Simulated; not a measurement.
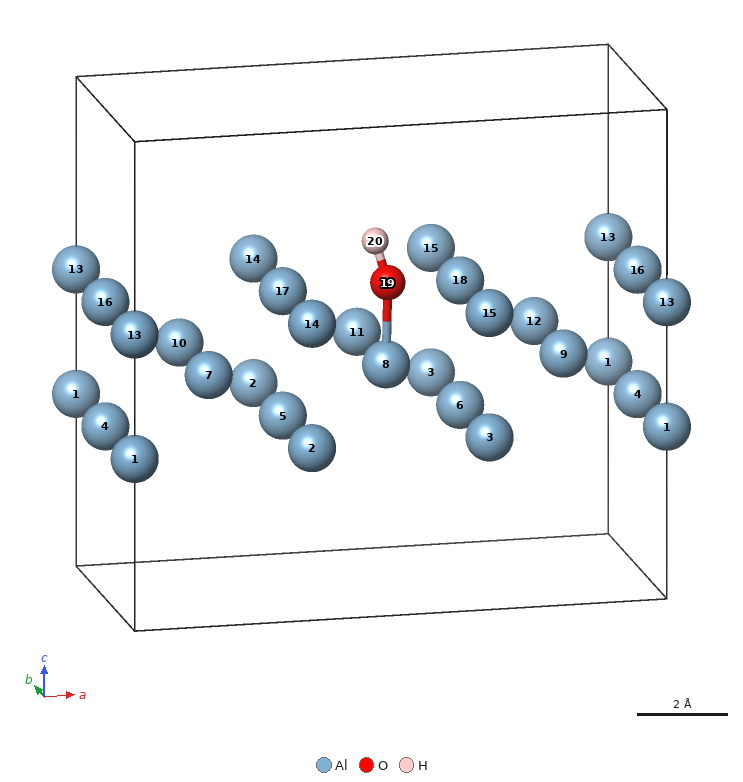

The structure as given in the input (ball-and-stick view of the cell of the calculation, with the vacuum cut short, seen slightly off an axis; atoms are numbered from 1 in the order of the input). An atom can appear more than once, as a periodic image.

# Al18HO: geometry relaxation (part 1 of 2)

The run: geometry relaxation of Al18HO (slab, 20 atoms in the cell). Method and program: DFT r2SCAN, scalar-relativistic, plane waves, PAW.

The run did not end well. The input holds or restrains some coordinates. It belongs to a series of runs on one base structure; here: start relaxed. Figures and captions count atoms from 1; the log counts them from 0 in places.

## Input
```yaml
accuracy: low
crystal:
  lattice:
    - [12.15, 0.0, 0.0]
    - [0.0, 5.727565, 0.0]
    - [0.0, 0.0, 13.863782]
  atoms:
    - { symbol: Al, position: [0.0, 0.0, 0.0721304] }
    - { symbol: Al, position: [0.3333333, 0.0, 0.0721304] }
    - { symbol: Al, position: [0.6666667, 0.0, 0.0721304] }
    - { symbol: Al, position: [0.0, 0.5, 0.0721304] }
    - { symbol: Al, position: [0.3333333, 0.5, 0.0721304] }
    - { symbol: Al, position: [0.6666667, 0.5, 0.0721304] }
    - { symbol: Al, position: [0.1666667, 0.25, 0.1754133] }
    - { symbol: Al, position: [0.5, 0.25, 0.1754133] }
    - { symbol: Al, position: [0.8333333, 0.25, 0.1754133] }
    - { symbol: Al, position: [0.1666667, 0.75, 0.1754133] }
    - { symbol: Al, position: [0.5, 0.75, 0.1754133] }
    - { symbol: Al, position: [0.8333333, 0.75, 0.1754133] }
    - { symbol: Al, position: [0.0, 0.0, 0.2786961] }
    - { symbol: Al, position: [0.3333333, 0.0, 0.2786961] }
    - { symbol: Al, position: [0.6666667, 0.0, 0.2786961] }
    - { symbol: Al, position: [0.0, 0.5, 0.2786961] }
    - { symbol: Al, position: [0.3333333, 0.5, 0.2786961] }
    - { symbol: Al, position: [0.6666667, 0.5, 0.2786961] }
    - { symbol: O, position: [0.501417, 0.2347936, 0.3125974] }
    - { symbol: H, position: [0.4810992, 0.2645566, 0.3796787] }
basis:
  ecutwfc: 500.0
kpoints:
  mp_grid: { grid: [1, 2, 1] }
hamiltonian:
  xc: r2scan
scf:
  occupations: { method: fermi_dirac, width: 0.15 }
  lower_state_search: "off"
relax:
  f_tol: 0.08
  max_steps: 25
  adjacent_minimum: "off"
  constraints: [{ sites: [0, 1, 2, 3, 4, 5] }]
output:
  write_density: true
  write_potential: true
  elf: true
  volumetric_format: npy
```

Run on 1 thread of Arm Neoverse V2, 128 GiB of memory available, shared host.

Launched with:
```bash
dft run input.yaml --threads 1 --pin off --max-ram 3072MiB --backend cpu --events-out ev --progress --plain --runs-dir out
```

## What the program printed
```
settings of this run that can trade accuracy for cost: accuracy: low. Do not mix this run's numbers with those of runs without the same settings; the input reference describes each key
band count auto-derived: 53 (N_el = 61.0; filled up to band 31; 51 by the electrons, moments and atoms)
Engine: dft, aarch64-unknown-linux-gnu
Pseudopotentials: kind: paw
Pseudopotential: Al, paw, valence charge 3, recommended cutoff 500 eV (meta_gga), Al.paw
Pseudopotential: O, paw, valence charge 6, recommended cutoff 500 eV (meta_gga), O.paw
Pseudopotential: H, paw, valence charge 1, recommended cutoff 500 eV (meta_gga), H.paw
Functional definition: r2SCAN
  parameter k0 = 0.174
  parameter k1 = 0.065
  parameter a1 = 4.9479
  exchange = r2scan_x(k0 = k0, k1 = k1, a1 = a1)
  correlation = r2scan_c
Crystal: 20 atoms, lattice volume = 964.779 Å³
Basis set: ecut = 500 eV, 24511 PW (Γ), exchange–correlation on 270×135×324 points (27 copies of the dense FFT grid, shifted against one another)
Bands: 53, of which v1, the nominal top of the filled ones, is band 31 counted from 1 (30 counted from 0)
Symmetry: 1 space group operations
Space group: P1 (ITA 1), of the structure as read, at distance tolerance 9.9e-5 Å
k-points: 2
Non-local potential: Al, projectors of the file, l = 0: 2, l = 1: 2, l = 2: 1
Non-local potential: O, projectors of the file, l = 0: 2, l = 1: 2, l = 2: 1
Non-local potential: H, projectors of the file, l = 0: 2, l = 1: 1
PAW form: soft (Blöchl's): semilocal exchange-correlation on the pseudo side does not see the compensation charge
PAW frozen core: Al, regenerated for the run's functional (the file was generated under x = pbe(κ = 0.804, μ = 0.2195149727645171), c = pbe(β = 0.06672455060314922))
PAW frozen core: O, regenerated for the run's functional (the file was generated under x = pbe(κ = 0.804, μ = 0.2195149727645171), c = pbe(β = 0.06672455060314922))
PAW one-centre angular grid: Al, 302 points (default); XC on 160 Gauss nodes
PAW one-centre angular grid: O, 302 points (default); XC on 160 Gauss nodes
PAW one-centre angular grid: H, 302 points (default); XC on 160 Gauss nodes
Initial density: superposition of atomic densities (neutral atoms: chi_scale 0, normalization atom), corrected by the library's trained network
Initial wavefunctions: pseudopotential atomic-orbital guess
Functional: x = r2scan, c = r2scan; τ floored in thin density (d = 2e-4 eV/Å³)
SCF iter   1: F=-10299.714631 eV  HF=-10300.135461 eV  |F-HF|=4.21e-1  |Δ(HF+E_count)|=         —  Δρ=4.68e-3  dr2=7.59e-1  dr2_τ=1.06e-1  ethr=1.77e-3  ⟨swp⟩=16.0  Hψ=750  notcnv=0
preconditioner: auto → LDOS  [metal: Δε(μ)=0.388 eV  Ē_g=6.536 eV  σ=0.150 eV  W_gap=0.50  n_scr=82 (ndim 8)  ℏωp=9.2 eV  f_vac=0.451  D(μ)=12.46/eV (n_scr^D=64)  β→1.0]
SCF iter   2: F=-10300.130881 eV  HF=-10300.157888 eV  |F-HF|=2.70e-2  |Δ(HF+E_count)|=   2.24e-2  Δρ=1.85e-3  dr2=7.81e-2  dr2_τ=1.63e-3  ethr=1.24e-3  ⟨swp⟩=3.5  Hψ=235  notcnv=0
SCF iter   3: F=-10300.169424 eV  HF=-10300.176497 eV  |F-HF|=7.07e-3  |Δ(HF+E_count)|=   1.86e-2  Δρ=5.76e-4  dr2=1.26e-2  dr2_τ=1.77e-4  ethr=1.28e-4  ⟨swp⟩=2.0  Hψ=200  notcnv=0
SCF iter   4: F=-10300.176559 eV  HF=-10300.176580 eV  |F-HF|=2.08e-5  |Δ(HF+E_count)|=   8.25e-5  Δρ=1.34e-4  dr2=4.42e-4  dr2_τ=3.37e-6  ethr=2.07e-5  ⟨swp⟩=2.5  Hψ=186  notcnv=0
SCF iter   5: F=-10300.176787 eV  HF=-10300.176806 eV  |F-HF|=1.89e-5  |Δ(HF+E_count)|=   2.26e-4  Δρ=4.51e-5  dr2=5.60e-5  dr2_τ=4.11e-7  ethr=7.25e-7  ⟨swp⟩=2.0  Hψ=173  notcnv=0
SCF iter   6: F=-10300.176816 eV  HF=-10300.176817 eV  |F-HF|=1.22e-6  |Δ(HF+E_count)|=   1.12e-5  Δρ=1.31e-5  dr2=4.26e-6  dr2_τ=3.87e-8  ethr=9.18e-8  ⟨swp⟩=12.5  Hψ=992  notcnv=0
SCF 1 converged in 6 iterations: F = -10300.176816 eV  dr2 = 4.26e-6
  greatest PAW one-centre occupation: 0.876 electrons in one spin orbital (limit 2), on the O atom at site 18 (counted from 0), in its partial waves of l = 0
relax step   1: F+E_penalty+E_count = -10300.17681592 eV  Δ(F+E_penalty+E_count) = +0.000e0 eV  max|allowed force component| = 8.929e-1 eV/Å  Δτ_max = 0.0000 Å  (6 SCF iters, dr2 threshold 1.00e-4 eV, accepted)
Initial density: handed on by an earlier stage of this run
Initial wavefunctions: those handed on with the density
iter 1 solved again at ethr=6.79e-4 eV; its pass at ethr=3.10e-3 eV (dr2=4.14e-1 eV) is discarded
SCF iter   1: F=-10300.646352 eV  HF=-10300.846215 eV  |F-HF|=2.00e-1  |Δ(HF+E_count)|=         —  Δρ=5.35e-3  dr2=4.16e-1  dr2_τ=4.57e-1  ethr=6.79e-4  ⟨swp⟩=1.5  Hψ=537  notcnv=0
preconditioner: auto → LDOS  [metal: Δε(μ)=0.164 eV  Ē_g=6.536 eV  σ=0.150 eV  W_gap=0.25  n_scr=82 (ndim 8)  ℏωp=9.2 eV  f_vac=0.448  D(μ)=9.91/eV (n_scr^D=40)  β→1.0]
SCF iter   2: F=-10300.789761 eV  HF=-10300.841112 eV  |F-HF|=5.14e-2  |Δ(HF+E_count)|=   5.10e-3  Δρ=1.90e-3  dr2=8.59e-2  dr2_τ=1.63e-3  ethr=6.79e-4  ⟨swp⟩=2.0  Hψ=220  notcnv=0
SCF iter   3: F=-10300.833340 eV  HF=-10300.838361 eV  |F-HF|=5.02e-3  |Δ(HF+E_count)|=   2.75e-3  Δρ=5.16e-4  dr2=8.79e-3  dr2_τ=5.80e-5  ethr=1.41e-4  ⟨swp⟩=2.0  Hψ=218  notcnv=0
SCF iter   4: F=-10300.838011 eV  HF=-10300.838458 eV  |F-HF|=4.47e-4  |Δ(HF+E_count)|=   9.74e-5  Δρ=1.70e-4  dr2=8.62e-4  dr2_τ=6.67e-6  ethr=1.44e-5  ⟨swp⟩=3.0  Hψ=187  notcnv=0
SCF iter   5: F=-10300.838511 eV  HF=-10300.838546 eV  |F-HF|=3.47e-5  |Δ(HF+E_count)|=   8.78e-5  Δρ=4.49e-5  dr2=6.49e-5  dr2_τ=3.78e-7  ethr=1.41e-6  ⟨swp⟩=3.0  Hψ=194  notcnv=0
SCF iter   6: F=-10300.838551 eV  HF=-10300.838552 eV  |F-HF|=1.66e-6  |Δ(HF+E_count)|=   6.35e-6  Δρ=1.18e-5  dr2=3.33e-6  dr2_τ=1.77e-8  ethr=8.17e-8  ⟨swp⟩=12.5  Hψ=966  notcnv=0
SCF 2 converged in 6 iterations: F = -10300.838551 eV  dr2 = 3.33e-6
  greatest PAW one-centre occupation: 0.873 electrons in one spin orbital (limit 2), on the O atom at site 18 (counted from 0), in its partial waves of l = 0
relax step   2: F+E_penalty+E_count = -10300.83855051 eV  Δ(F+E_penalty+E_count) = -6.617e-1 eV  max|allowed force component| = 5.376e-1 eV/Å  Δτ_max = 0.1908 Å  (6 SCF iters, dr2 threshold 4.98e-5 eV, accepted)
iter 1 solved again at ethr=6.35e-4 eV; its pass at ethr=3.10e-3 eV (dr2=3.87e-1 eV) is discarded
SCF iter   1: F=-10301.058383 eV  HF=-10301.122094 eV  |F-HF|=6.37e-2  |Δ(HF+E_count)|=         —  Δρ=7.51e-3  dr2=3.89e-1  dr2_τ=1.37e0  ethr=6.35e-4  ⟨swp⟩=1.5  Hψ=562  notcnv=0
preconditioner: auto → LDOS  [metal: Δε(μ)=0.192 eV  Ē_g=6.534 eV  σ=0.150 eV  W_gap=0.30  n_scr=82 (ndim 8)  ℏωp=9.2 eV  f_vac=0.447  D(μ)=7.74/eV (n_scr^D=26)  β→1.0]
SCF iter   2: F=-10301.135416 eV  HF=-10301.216344 eV  |F-HF|=8.09e-2  |Δ(HF+E_count)|=   9.43e-2  Δρ=2.75e-3  dr2=1.15e-1  dr2_τ=6.41e-3  ethr=6.35e-4  ⟨swp⟩=3.0  Hψ=323  notcnv=0
SCF iter   3: F=-10301.193628 eV  HF=-10301.194044 eV  |F-HF|=4.16e-4  |Δ(HF+E_count)|=   2.23e-2  Δρ=5.27e-4  dr2=4.25e-3  dr2_τ=2.22e-4  ethr=1.88e-4  ⟨swp⟩=2.5  Hψ=217  notcnv=0
[...]
  greatest PAW one-centre occupation: 0.872 electrons in one spin orbital (limit 2), on the O atom at site 18 (counted from 0), in its partial waves of l = 0
relax step   3: F+E_penalty+E_count = -10301.19578273 eV  Δ(F+E_penalty+E_count) = -3.572e-1 eV  max|allowed force component| = 5.906e-1 eV/Å  Δτ_max = 0.1944 Å  (6 SCF iters, dr2 threshold 1.81e-5 eV, accepted)
preconditioner: auto → LDOS  [metal: Δε(μ)=0.261 eV  Ē_g=6.543 eV  σ=0.150 eV  W_gap=0.40  n_scr=82 (ndim 8)  ℏωp=9.2 eV  f_vac=0.446  D(μ)=6.77/eV (n_scr^D=18)  β→1.0]
relax step   4: F+E_penalty+E_count = -10301.45358083 eV  Δ(F+E_penalty+E_count) = -2.578e-1 eV  max|allowed force component| = 8.520e-1 eV/Å  Δτ_max = 0.2000 Å  (6 SCF iters, dr2 threshold 1.00e-4 eV, accepted)
preconditioner: auto → LDOS  [metal: Δε(μ)=0.239 eV  Ē_g=6.593 eV  σ=0.150 eV  W_gap=0.37  n_scr=82 (ndim 8)  ℏωp=9.2 eV  f_vac=0.446  D(μ)=6.87/eV (n_scr^D=22)  β→1.0]
  greatest PAW one-centre occupation: 0.874 electrons in one spin orbital (limit 2), on the O atom at site 18 (counted from 0), in its partial waves of l = 0
relax step   5: F+E_penalty+E_count = -10301.75019593 eV  Δ(F+E_penalty+E_count) = -2.966e-1 eV  max|allowed force component| = 9.009e-1 eV/Å  Δτ_max = 0.1946 Å  (6 SCF iters, dr2 threshold 1.00e-4 eV, accepted)
preconditioner: auto → LDOS  [metal: Δε(μ)=0.205 eV  Ē_g=6.658 eV  σ=0.150 eV  W_gap=0.32  n_scr=82 (ndim 8)  ℏωp=9.2 eV  f_vac=0.445  D(μ)=7.56/eV (n_scr^D=26)  β→1.0]
relax step   6: F+E_penalty+E_count = -10301.85801294 eV  Δ(F+E_penalty+E_count) = -1.078e-1 eV  max|allowed force component| = 1.350e0 eV/Å  Δτ_max = 0.1949 Å  (6 SCF iters, dr2 threshold 1.00e-4 eV, accepted)
preconditioner: auto → LDOS  [metal: Δε(μ)=0.201 eV  Ē_g=6.626 eV  σ=0.150 eV  W_gap=0.30  n_scr=82 (ndim 8)  ℏωp=9.2 eV  f_vac=0.444  D(μ)=7.73/eV (n_scr^D=26)  β→1.0]
relax step   7: F+E_penalty+E_count = -10301.99807037 eV  Δ(F+E_penalty+E_count) = -1.401e-1 eV  max|allowed force component| = 5.447e-1 eV/Å  Δτ_max = 0.2000 Å  (5 SCF iters, dr2 threshold 1.00e-4 eV, accepted)
preconditioner: auto → LDOS  [insulator: Δε(μ)=0.379 eV  Ē_g=6.593 eV  σ=0.150 eV  W_gap=0.53  n_scr=82 (ndim 8)  ℏωp=9.2 eV  f_vac=0.444  D(μ)=7.28/eV (n_scr^D=22)  ε∞_Penn≈2.9  β→1.0]
relax step   8: F+E_penalty+E_count = -10302.11252000 eV  Δ(F+E_penalty+E_count) = -1.144e-1 eV  max|allowed force component| = 1.304e0 eV/Å  Δτ_max = 0.1913 Å  (5 SCF iters, dr2 threshold 4.83e-5 eV, accepted)
preconditioner: auto → LDOS  [insulator: Δε(μ)=0.374 eV  Ē_g=6.602 eV  σ=0.150 eV  W_gap=0.53  n_scr=82 (ndim 8)  ℏωp=9.2 eV  f_vac=0.444  D(μ)=7.22/eV (n_scr^D=22)  ε∞_Penn≈2.9  β→1.0]
relax step   9: F+E_penalty+E_count = -10302.17637577 eV  Δ(F+E_penalty+E_count) = -6.386e-2 eV  max|allowed force component| = 9.632e-1 eV/Å  Δτ_max = 0.1648 Å  (4 SCF iters, dr2 threshold 1.00e-4 eV, accepted)
preconditioner: auto → LDOS  [metal: Δε(μ)=0.293 eV  Ē_g=6.614 eV  σ=0.150 eV  W_gap=0.43  n_scr=82 (ndim 8)  ℏωp=9.2 eV  f_vac=0.444  D(μ)=7.39/eV (n_scr^D=22)  β→1.0]
relax step  10: F+E_penalty+E_count = -10302.23304353 eV  Δ(F+E_penalty+E_count) = -5.667e-2 eV  max|allowed force component| = 5.259e-1 eV/Å  Δτ_max = 0.1279 Å  (4 SCF iters, dr2 threshold 1.00e-4 eV, accepted)
preconditioner: auto → LDOS  [metal: Δε(μ)=0.169 eV  Ē_g=6.642 eV  σ=0.150 eV  W_gap=0.26  n_scr=82 (ndim 8)  ℏωp=9.2 eV  f_vac=0.443  D(μ)=7.26/eV (n_scr^D=22)  β→1.0]
  greatest PAW one-centre occupation: 0.877 electrons in one spin orbital (limit 2), on the O atom at site 18 (counted from 0), in its partial waves of l = 0
relax step  11: F+E_penalty+E_count = -10302.29401721 eV  Δ(F+E_penalty+E_count) = -6.097e-2 eV  max|allowed force component| = 3.108e-1 eV/Å  Δτ_max = 0.1947 Å  (5 SCF iters, dr2 threshold 8.25e-5 eV, accepted)
preconditioner: auto → LDOS  [metal: Δε(μ)=0.248 eV  Ē_g=6.659 eV  σ=0.150 eV  W_gap=0.39  n_scr=82 (ndim 8)  ℏωp=9.2 eV  f_vac=0.442  D(μ)=6.97/eV (n_scr^D=22)  β→1.0]
[...]
SCF 12 converged in 6 iterations: F = -10302.362856 eV  dr2 = 7.84e-6
relax step  12: F+E_penalty+E_count = -10302.36285565 eV  Δ(F+E_penalty+E_count) = -6.884e-2 eV  max|allowed force component| = 3.310e-1 eV/Å  Δτ_max = 0.1947 Å  (6 SCF iters, dr2 threshold 2.88e-5 eV, accepted)
SCF iter   1: F=-10302.346769 eV  HF=-10302.351764 eV  |F-HF|=5.00e-3  |Δ(HF+E_count)|=         —  Δρ=3.98e-3  dr2=1.41e-1  dr2_τ=3.88e-1  ethr=2.53e-3  ⟨swp⟩=4.0  Hψ=322  notcnv=0
preconditioner: auto → LDOS  [metal: Δε(μ)=0.259 eV  Ē_g=6.659 eV  σ=0.150 eV  W_gap=0.39  n_scr=82 (ndim 8)  ℏωp=9.2 eV  f_vac=0.441  D(μ)=6.38/eV (n_scr^D=16)  β→1.0]
SCF iter   2: F=-10302.378593 eV  HF=-10302.400893 eV  |F-HF|=2.23e-2  |Δ(HF+E_count)|=   4.91e-2  Δρ=1.30e-3  dr2=3.16e-2  dr2_τ=1.01e-3  ethr=2.31e-4  ⟨swp⟩=2.0  Hψ=236  notcnv=0
SCF iter   3: F=-10302.392084 eV  HF=-10302.396007 eV  |F-HF|=3.92e-3  |Δ(HF+E_count)|=   4.89e-3  Δρ=6.24e-4  dr2=5.44e-3  dr2_τ=3.45e-4  ethr=5.18e-5  ⟨swp⟩=2.0  Hψ=162  notcnv=0
SCF iter   4: F=-10302.394997 eV  HF=-10302.395302 eV  |F-HF|=3.05e-4  |Δ(HF+E_count)|=   7.05e-4  Δρ=1.98e-4  dr2=5.05e-4  dr2_τ=5.13e-5  ethr=8.92e-6  ⟨swp⟩=2.0  Hψ=144  notcnv=0
SCF iter   5: F=-10302.395237 eV  HF=-10302.395266 eV  |F-HF|=2.94e-5  |Δ(HF+E_count)|=   3.60e-5  Δρ=6.36e-5  dr2=5.93e-5  dr2_τ=4.97e-6  ethr=8.28e-7  ⟨swp⟩=2.5  Hψ=175  notcnv=0
```

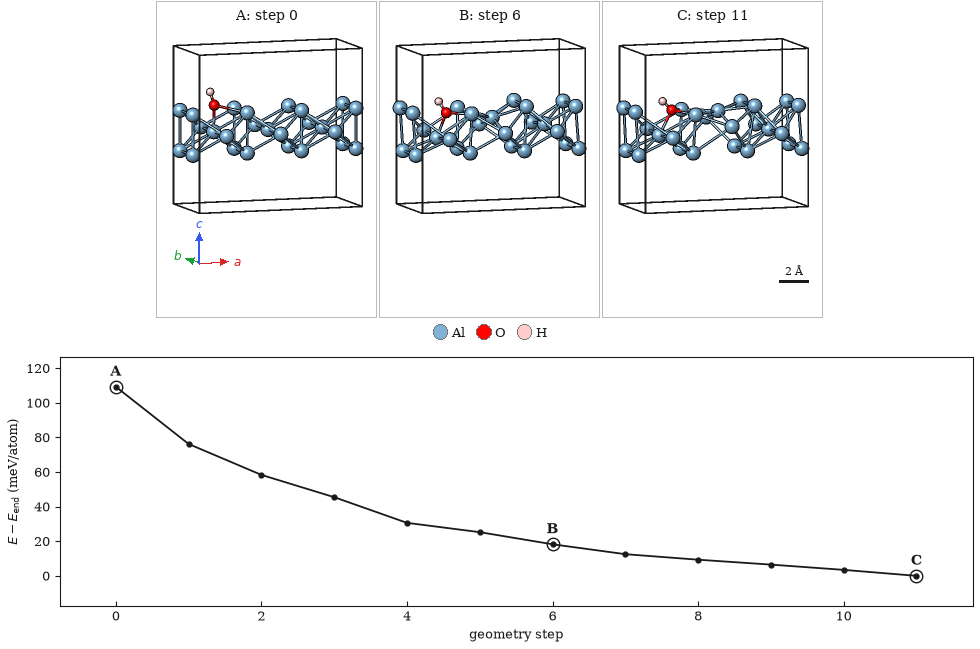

Frames of the restrained relaxation (ball-and-stick view of the cell of the calculation, with the vacuum cut short (origin shifted), seen slightly off an axis) above the curves, on which the letters mark them (the first geometry is step 0 here and step 1 in the log).

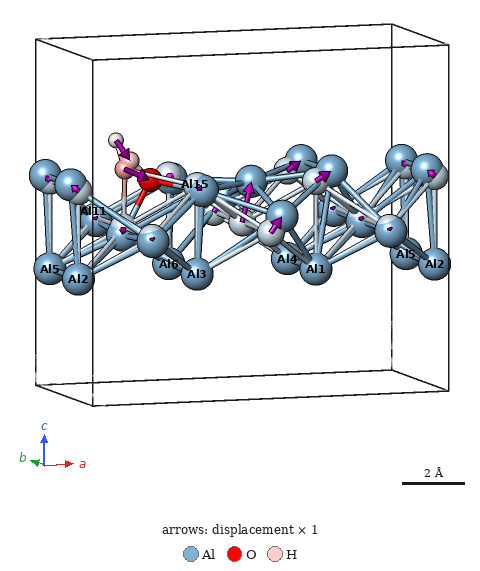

Start (faint) and end (solid) with the displacements as pink arrows, at true length (ball-and-stick view of the cell of the calculation, with the vacuum cut short (origin shifted), seen slightly off an axis). The run was cut off at its time limit before the relaxation converged, so the last structure is only a point on the way. The largest move is that of Al9, 1.36 Å. Largest moves by element: Al 1.36 Å, O 0.97 Å, H 0.81 Å. The lattice vectors keep their values. Distances before and after: Al4–Al9 2.864 → 3.537 Å, Al6–Al12 2.864 → 3.442 Å, Al3–Al12 2.864 → 3.409 Å, Al18–O19 2.561 → 2.076 Å. Among the angles that change: Al8–O19–H20 160.1° → 105.5°, Al15–Al9–Al16 120.0° → 171.7°, Al13–Al9–Al18 120.0° → 171.0°. The energy falls by 109 meV per atom in 11 geometry steps. The largest force component goes from 0.89 to 0.33 eV/Å. (Atoms are counted from 1 in the order of the input.)

```
Step cancelled. What follows is not a result of the run: it is the report of the last solve that finished, which converged after 6 SCF iterations.
Free energy (F): -10302.362856 eV
Harris-Foulkes:  -10302.362861 eV  (|F-HF|=5.44e-6)
Internal energy: -10301.835777 eV  (E = F + TS)
E sigma→0 (E₀):  -10302.099316 eV
Entropy (-TS):   -0.527078 eV (-26.354 meV/atom)
Fermi energy:    -0.370091 eV
--- Per-component energies (eV) ---
  E_band       = -318.850618
  E_kinetic    = 560.222295
  E_local      = -5331.000692  (includes V_loc(G=0)·N_el)
  E_nonlocal   = 226.962460
  E_hartree    = 2466.339187
  E_xc         = -714.326570
  E_vxc        = -638.994722  (∫ρ·V_xc dr)
  E_paw        = -8674.857167  (= ΣΔE_a)
  E_vpaw       = -97.788339  (= ΣTr[D̂ρ^β])
  E_aug_tail   = 0.000598  (compensation charges beyond the density's cutoff)
  E_vtau       = 29.069069  (kinetic-family band-sum trace: ∫τ·v_τ [+ j·A + Jᵃ·Aᵃ] dr)
  E_ewald      = 1165.937997
  E_core_change = -1.113886  (= ΣΔE_core)
  E_smearing   = -0.527078  (= −TS)
  E_closure    = -0.000000  (closes the sum)
  Σ components = -10302.362856   (vs F -10302.362856, Δ=0.00e0)
--- Forces (eV/Å), atoms counted from 1 ---
  atom   1  Al    -0.31075491     0.14584743     0.19299829
  atom   2  Al     0.20703621     0.05893531    -0.09959521
  atom   3  Al     0.04162444    -0.36629049    -0.13509804
  atom   4  Al    -0.31514412    -0.12621470     0.20845676
  atom   5  Al     0.17123338     0.00072186    -0.13726328
  atom   6  Al     0.06335819     0.34840622    -0.09327908
  atom   7  Al    -0.00009032    -0.02492648     0.01836025
  atom   8  Al    -0.07781185    -0.05151287    -0.13868889
  atom   9  Al     0.01203938     0.02559538    -0.04448167
  atom  10  Al     0.02772018     0.03593446    -0.01472718
  atom  11  Al    -0.07861446     0.01129592     0.02957005
  atom  12  Al    -0.00629100    -0.04159151     0.04052669
  atom  13  Al     0.03795108     0.04794317     0.01396794
  atom  14  Al     0.05152756    -0.00779816     0.00127702
  atom  15  Al     0.07459800    -0.01227272    -0.01966632
  atom  16  Al     0.07708373    -0.04627853     0.02071113
  atom  17  Al     0.02267636    -0.02943552    -0.00055418
  atom  18  Al    -0.01764720    -0.05022048    -0.00289829
  atom  19  O      0.25273976    -0.04139290    -0.16930931
  atom  20  H     -0.23366704     0.12322070     0.33097854
  max |Σ_I F_I| component: 1.29e-3 eV/Å
--- Band table (eV) ---
```

Timing: the r2SCAN relaxation behind this (20 atoms in its input) was stopped at its time limit after 7.3 min of wall time on one thread of Arm Neoverse V2. The machine was shared, so the time is rough. The program was a development build.
